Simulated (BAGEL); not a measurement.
# HF/3-21G (density fitting with qzvpp-jkfit) run of CH6BNS (SMILES CB(N)S)

Aim: the energy change on altering one bond length of CH6BNS at HF/3-21G (density fitting with qzvpp-jkfit), from 2 runs. 

The calculation is run with BAGEL 1.2.2.

4 further runs of the same task are left out: 1 that didn't finish, 3 set aside as unsound or not needed.

### Step 1. Starting point

CH6BNS has 10 atoms, charge 0, and is taken as a singlet. SMILES: `CB(N)S`. The shape is that of a PBE0-D4/def2-TZVP optimisation. This is one conformer, not always the lowest.

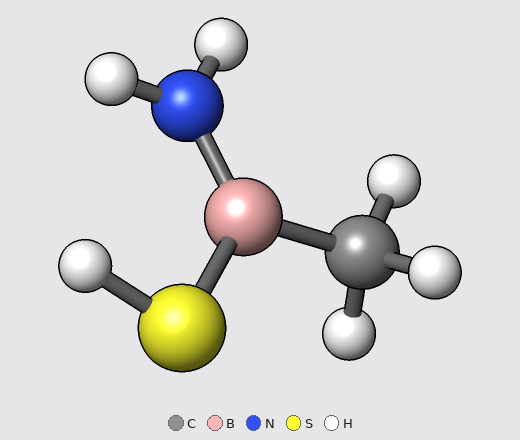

Viewed from a chosen angle; carbon grey, boron pink, nitrogen blue, sulfur yellow, hydrogen white.

### Step 2. A single-point energy at HF/3-21G (density fitting with qzvpp-jkfit)

The input, input.json:

```json
{ "bagel" : [

{
  "title" : "molecule",
  "basis" : "3-21g",
  "df_basis" : "qzvpp-jkfit",
  "angstrom" : "true",
  "geometry" : [
    { "atom" : "C", "xyz" : [   -1.111500,    0.588600,   -0.593000 ] },
    { "atom" : "B", "xyz" : [    0.213000,   -0.098400,   -0.096700 ] },
    { "atom" : "N", "xyz" : [    0.460300,   -0.315600,    1.261000 ] },
    { "atom" : "S", "xyz" : [    1.413000,   -0.599800,   -1.381900 ] },
    { "atom" : "H", "xyz" : [   -0.893600,    1.492900,   -1.168800 ] },
    { "atom" : "H", "xyz" : [   -1.774100,    0.868200,    0.230100 ] },
    { "atom" : "H", "xyz" : [   -1.669900,   -0.074100,   -1.260900 ] },
    { "atom" : "H", "xyz" : [    1.288600,   -0.750600,    1.627000 ] },
    { "atom" : "H", "xyz" : [   -0.199100,   -0.039600,    1.968000 ] },
    { "atom" : "H", "xyz" : [    2.356400,   -1.123000,   -0.581800 ] }
  ]
},
{
  "title" : "hf"
},
{
  "title" : "print",
  "file" : "orbitals.molden",
  "orbitals" : "true"
}

]}
```

Command:

```
BAGEL_NUM_THREADS=1 BAGEL input.json > input.out
```

The program printed:

```text
* using 1 threads per process

  ===============================================================
  ===============================================================

  *** Geometry ***

  { "atom" : "C", "xyz" : [     -2.100431,      1.112293,     -1.120608 ] },
  { "atom" : "B", "xyz" : [      0.402512,     -0.185949,     -0.182737 ] },
  { "atom" : "N", "xyz" : [      0.869841,     -0.596398,      2.382945 ] },
  { "atom" : "S", "xyz" : [      2.670183,     -1.133458,     -2.611413 ] },
  { "atom" : "H", "xyz" : [     -1.688659,      2.821172,     -2.208712 ] },
  { "atom" : "H", "xyz" : [     -3.352563,      1.640660,      0.434826 ] },
  { "atom" : "H", "xyz" : [     -3.155654,     -0.140029,     -2.382756 ] },
  { "atom" : "H", "xyz" : [      2.435101,     -1.418428,      3.074584 ] },
  { "atom" : "H", "xyz" : [     -0.376244,     -0.074833,      3.718981 ] },
  { "atom" : "H", "xyz" : [      4.452951,     -2.122162,     -1.099443 ] },

  Number of auxiliary basis functions:      463

  Since a DF basis is specified, we compute 2- and 3-index integrals:
    o Being stored without compression. Storage requirement is 0.010 GB

  Number of basis functions:       52
  Number of electrons      :       40

    * METHOD: MOLECULE                             0.77

  *** RHF ***

  === Nuclear Repulsion ===
   146.4284421842

      * DIIS with orbital gradients will be used.

  === RHF iteration (3-21g) ===
      0       -515.36233075          0.02315906           0.15
      1       -515.46154048          0.00957521           0.16
      2       -515.47824179          0.00171722           0.17
      3       -515.47911356          0.00038997           0.10
      4       -515.47916045          0.00007151           0.17
      5       -515.47916401          0.00001825           0.07
      6       -515.47916427          0.00000645           0.17
      7       -515.47916429          0.00000200           0.14
      8       -515.47916429          0.00000043           0.22
      9       -515.47916429          0.00000021           0.18
     10       -515.47916429          0.00000005           0.16
     11       -515.47916429          0.00000002           0.38
     12       -515.47916429          0.00000000           0.10
    * SCF iteration converged.

    * Permanent dipole moment:
           (    0.141375,     0.028830,    -1.376794) a.u.

    * METHOD: HF                                   2.95

    * METHOD: PRINT                                0.01

  ===============================================================
```

It took 4.5 s on 1 thread of Intel Xeon at 2.50GHz (Skylake/Cascade Lake), shared host.

### Step 3. The distorted shape, same level

The input, job.json:

```json
{ "bagel" : [

{
  "title" : "molecule",
  "basis" : "3-21g",
  "df_basis" : "qzvpp-jkfit",
  "angstrom" : "true",
  "geometry" : [
    { "atom" : "C", "xyz" : [      -0.944001,       0.787386,      -0.392655 ] },
    { "atom" : "B", "xyz" : [       0.380499,       0.100386,       0.103645 ] },
    { "atom" : "N", "xyz" : [       0.627799,      -0.116814,       1.461345 ] },
    { "atom" : "S", "xyz" : [       1.580499,      -0.401014,      -1.181555 ] },
    { "atom" : "H", "xyz" : [      -0.726101,       1.691686,      -0.968455 ] },
    { "atom" : "H", "xyz" : [      -1.606601,       1.066986,       0.430445 ] },
    { "atom" : "H", "xyz" : [      -1.669900,      -0.074100,      -1.260900 ] },
    { "atom" : "H", "xyz" : [       1.456099,      -0.551814,       1.827345 ] },
    { "atom" : "H", "xyz" : [      -0.031601,       0.159186,       2.168345 ] },
    { "atom" : "H", "xyz" : [       2.523899,      -0.924214,      -0.381455 ] }
  ]
},

{
  "title" : "hf"
},

{
  "title" : "print",
  "file" : "orbitals.molden",
  "orbitals" : "true"
}

]}
```

Command:

```
BAGEL_NUM_THREADS=1 BAGEL job.json > job.out
```

The program printed:

```text
* using 1 threads per process

  ===============================================================
  ===============================================================

  *** Geometry ***

  { "atom" : "C", "xyz" : [     -1.783903,      1.487944,     -0.742010 ] },
  { "atom" : "B", "xyz" : [      0.719039,      0.189702,      0.195861 ] },
  { "atom" : "N", "xyz" : [      1.186368,     -0.220746,      2.761542 ] },
  { "atom" : "S", "xyz" : [      2.986710,     -0.757807,     -2.232815 ] },
  { "atom" : "H", "xyz" : [     -1.372132,      3.196823,     -1.830115 ] },
  { "atom" : "H", "xyz" : [     -3.036036,      2.016311,      0.813423 ] },
  { "atom" : "H", "xyz" : [     -3.155654,     -0.140029,     -2.382756 ] },
  { "atom" : "H", "xyz" : [      2.751628,     -1.042777,      3.453182 ] },
  { "atom" : "H", "xyz" : [     -0.059717,      0.300818,      4.097578 ] },
  { "atom" : "H", "xyz" : [      4.769478,     -1.746511,     -0.720845 ] },

  Number of auxiliary basis functions:      463

  Since a DF basis is specified, we compute 2- and 3-index integrals:
    o Being stored without compression. Storage requirement is 0.010 GB

  Number of basis functions:       52
  Number of electrons      :       40

    * METHOD: MOLECULE                             0.73

  *** RHF ***

  === Nuclear Repulsion ===
   145.3396107862

      * DIIS with orbital gradients will be used.

  === RHF iteration (3-21g) ===
      0       -515.32270392          0.02286846           0.17
      1       -515.42016070          0.00968823           0.21
      2       -515.43739700          0.00174922           0.23
      3       -515.43833585          0.00036733           0.12
      4       -515.43838089          0.00007933           0.07
      5       -515.43838488          0.00002152           0.11
      6       -515.43838519          0.00000801           0.22
      7       -515.43838523          0.00000230           0.13
      8       -515.43838523          0.00000057           0.12
      9       -515.43838523          0.00000030           0.16
     10       -515.43838523          0.00000007           0.12
     11       -515.43838523          0.00000003           0.12
     12       -515.43838523          0.00000001           0.20
    * SCF iteration converged.

    * Permanent dipole moment:
           (    0.086978,    -0.035995,    -1.441524) a.u.

    * METHOD: HF                                   2.84

    * METHOD: PRINT                                0.01

  ===============================================================
```

It took 4.5 s on 1 thread of Intel Xeon at 2.50GHz (Skylake/Cascade Lake), shared host.

### Step 4. Summary of results

At HF/3-21G (density fitting with qzvpp-jkfit):

| quantity | value |
| --- | --- |
| first shape: total energy | -515.47916 Eh |
| first shape: dipole moment | 3.52 D |
| first shape: HOMO energy | -9.93 eV |
| first shape: LUMO energy | 5.27 eV |
| first shape: HOMO–LUMO gap | 15.20 eV |
| distorted shape: total energy | -515.43839 Eh |
| distorted shape: dipole moment | 3.67 D |
| distorted shape: HOMO energy | -9.92 eV |
| distorted shape: LUMO energy | 4.65 eV |
| distorted shape: HOMO–LUMO gap | 14.57 eV |
| energy change with the C1–H7 bond stretched from 1.094 to 1.422 Å | 1.110 eV |

**Reading.** With the C1–H7 bond stretched from 1.094 to 1.422 Å the energy rises by 1.11 eV (107 kJ/mol). The first shape isn't relaxed at this level, so the change isn't measured from a minimum.
